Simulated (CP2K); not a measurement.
# CH5Ge (SMILES [CH3][GeH2]): PM6

Aim: the vertical doublet–quartet gap of CH5Ge at PM6, from 2 runs. 

The calculation is run with CP2K 2026.2.

6 further runs of the same task are left out: 1 that didn't finish, 5 set aside as unsound or not needed. Runs told in other sessions of the task aren't counted.

## 1. The structure to begin with

The species is CH5Ge (7 atoms), meant as a doublet with charge 0. SMILES: `[CH3][GeH2]`. Geometry: relaxed at PBE0-D4/def2-TZVP.

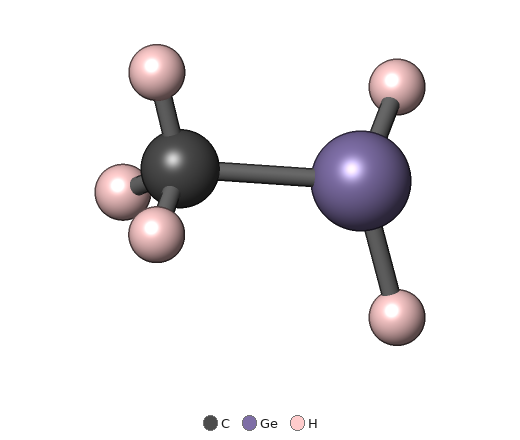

The structure, seen from a chosen angle (carbon dark grey, germanium purple, hydrogen pink).

## 2. The energy at PM6

Contents of mol.inp:

```
&global
  project mol
  run_type ENERGY
  print_level MEDIUM
&end global

&force_eval
  method Quickstep
  &dft
    multiplicity 2
    uks T
    &qs
      method PM6
      eps_default 1.0E-10
      &se
        &coulomb
          cutoff [angstrom] 50
          rc_range [angstrom] 0
        &end coulomb
        &exchange
          cutoff [angstrom] 50
          rc_range [angstrom] 0
        &end exchange
      &end se
    &end qs
    &poisson
      periodic NONE
      poisson_solver ANALYTIC
    &end poisson
    &scf
      scf_guess ATOMIC
      eps_scf 1.0E-07
      max_scf 80
      added_mos 2
      &diagonalization
        algorithm STANDARD
      &end diagonalization
      &mixing
        method DIRECT_P_MIXING
        alpha 0.4
      &end mixing
    &end scf
    &print
      &moments
        periodic F
        reference COM
        max_moment 1
      &end moments
      &mo ON
        energies T
        occupation_numbers T
        ndigits 6
        &each
          qs_scf 0
        &end each
        add_last NUMERIC
      &end mo
      &hirshfeld OFF
      &end hirshfeld
    &end print
  &end dft
  &subsys
    &cell
      abc 14.9 15.5 13.9
      periodic NONE
    &end cell
    &coord
      C      6.929400     6.764350     7.039900
      Ge     7.573000     8.398450     7.909300
      H      6.023800     6.407250     7.530100
      H      7.690100     5.985550     7.089300
      H      6.703800     6.970250     5.990700
      H      6.503900     9.514450     7.867500
      H      8.876200     8.907350     7.251600
    &end coord
  &end subsys
&end force_eval
```

Started as:

```console
OMP_NUM_THREADS=1 cp2k.psmp -i mol.inp -o mol.out
```

Output:

```text
CP2K| version string:                                       CP2K version 2026.2
[...]
 GLOBAL| Method name                                                        CP2K
[...]
 GLOBAL| Run type                                                         ENERGY
[...]
                             - Atoms:                                          7
[...]
                             - Spherical basis functions:                     13
[...]
 Number of electrons:                                                          7
[...]
     1 P_Mix/Diag. 0.40E+00    0.0     0.40612662        -6.5255597650 -6.53E+00
[...]
    21 DIIS/Diag.  0.43E-07    0.0     0.00000004        -9.8924759161 -5.68E-14
  *** SCF run converged in    21 steps ***
  Core-core repulsion energy [eV]:                            435.10011618959044
  Core Hamiltonian energy [eV]:                              -414.83863487652530
  Two-electron integral energy [eV]:                         -578.89888151416415
  Electronic energy [eV]:                                    -704.28807563360738
  Total energy [eV]:                                         -269.18795944401700
  Atomic reference energy [eV]:                               270.69732910862859
  Heat of formation [kcal/mol]:                                34.80689410453729
[...]
 SE_DIPOLE| Moment [Debye]          0.20181402      -0.23017083       1.00174199
 SE_DIPOLE| Derivative [a.u.]       0.00000000       0.00000000       0.00000000
 ENERGY| Total FORCE_EVAL ( QS ) energy [hartree]             -9.892475916073595
[...]
```

Wall time 0.24 s (1 thread of Arm Neoverse V2, shared host).

## 3. The quartet, same level

Contents of job.inp:

```
&FORCE_EVAL
  METHOD Quickstep
  &DFT
    CHARGE 0
    MULTIPLICITY 4
    SPIN_POLARIZED T
    &QS
      METHOD PM6
      EPS_DEFAULT 1.0E-10
      &SE
        &COULOMB
          CUTOFF [angstrom] 50
          RC_RANGE [angstrom] 0
        &END COULOMB
        &EXCHANGE
          CUTOFF [angstrom] 50
          RC_RANGE [angstrom] 0
        &END EXCHANGE
      &END SE
    &END QS
    &POISSON
      PERIODIC NONE
      POISSON_SOLVER ANALYTIC
    &END POISSON
    &SCF
      SCF_GUESS ATOMIC
      EPS_SCF 1.0E-07
      MAX_SCF 80
      ADDED_MOS 2
      &DIAGONALIZATION
        ALGORITHM STANDARD
      &END DIAGONALIZATION
      &MIXING
        METHOD DIRECT_P_MIXING
        ALPHA 0.4
      &END MIXING
    &END SCF
    &PRINT
      &MOMENTS
        PERIODIC F
        REFERENCE COM
        MAX_MOMENT 1
      &END MOMENTS
      &MO ON
        ENERGIES T
        OCCUPATION_NUMBERS T
        NDIGITS 6
        &EACH
          QS_SCF 0
        &END EACH
        ADD_LAST NUMERIC
      &END MO
      &HIRSHFELD OFF
      &END HIRSHFELD
    &END PRINT
  &END DFT
  ! structure
  &SUBSYS
    &CELL
      ABC [angstrom] 14.9 15.5 13.9
      PERIODIC NONE
    &END CELL
    &COORD
      C      6.929400     6.764350     7.039900
      Ge     7.573000     8.398450     7.909300
      H      6.023800     6.407250     7.530100
      H      7.690100     5.985550     7.089300
      H      6.703800     6.970250     5.990700
      H      6.503900     9.514450     7.867500
      H      8.876200     8.907350     7.251600
    &END COORD
  &END SUBSYS
&END FORCE_EVAL
&GLOBAL
  PROJECT_NAME job
  RUN_TYPE ENERGY
  PRINT_LEVEL MEDIUM
&END GLOBAL
```

Started as:

```console
OMP_NUM_THREADS=1 cp2k.psmp -i job.inp > job.out 2>&1
```

Output:

```text
CP2K| version string:                                       CP2K version 2026.2
[...]
 GLOBAL| Method name                                                        CP2K
[...]
 GLOBAL| Run type                                                         ENERGY
[...]
                             - Atoms:                                          7
[...]
                             - Spherical basis functions:                     13
[...]
 Number of electrons:                                                          8
[...]
     1 P_Mix/Diag. 0.40E+00    0.0     0.42817408        -6.5255597650 -6.53E+00
[...]
    58 DIIS/Diag.  0.78E-07    0.0     0.00000009        -9.6536658641 -1.62E-13
  *** SCF run converged in    58 steps ***
  Core-core repulsion energy [eV]:                            435.10011618959044
  Core Hamiltonian energy [eV]:                              -415.12952338324169
  Two-electron integral energy [eV]:                         -565.32040051538934
  Electronic energy [eV]:                                    -697.78972364093636
  Total energy [eV]:                                         -262.68960745134592
  Atomic reference energy [eV]:                               270.69732910862859
  Heat of formation [kcal/mol]:                               184.66246293307262
[...]
 SE_DIPOLE| Moment [Debye]         -0.31962624      -2.22681100       0.97528290
 SE_DIPOLE| Derivative [a.u.]       0.00000000       0.00000000       0.00000000
 ENERGY| Total FORCE_EVAL ( QS ) energy [hartree]             -9.653665864114208
[...]
```

Wall time 0.28 s (1 thread of Arm Neoverse V2, shared host).

## 4. Summary of results

At PM6:

| quantity | value |
| --- | --- |
| doublet: total energy | -9.89248 Eh |
| doublet: dipole moment | 1.05 D |
| doublet: HOMO energy (highest over α and β) | -7.97 eV |
| doublet: LUMO energy (lowest over α and β) | -1.77 eV |
| doublet: heat of formation | 34.8 kcal/mol |
| quartet: total energy | -9.65367 Eh |
| quartet: dipole moment | 2.45 D |
| quartet: HOMO energy (highest over α and β) | -5.01 eV |
| quartet: heat of formation | 184.7 kcal/mol |
| vertical energy of the quartet above the doublet | 6.498 eV |

At this shape the quartet lies 6.50 eV (150 kcal/mol) above the doublet.
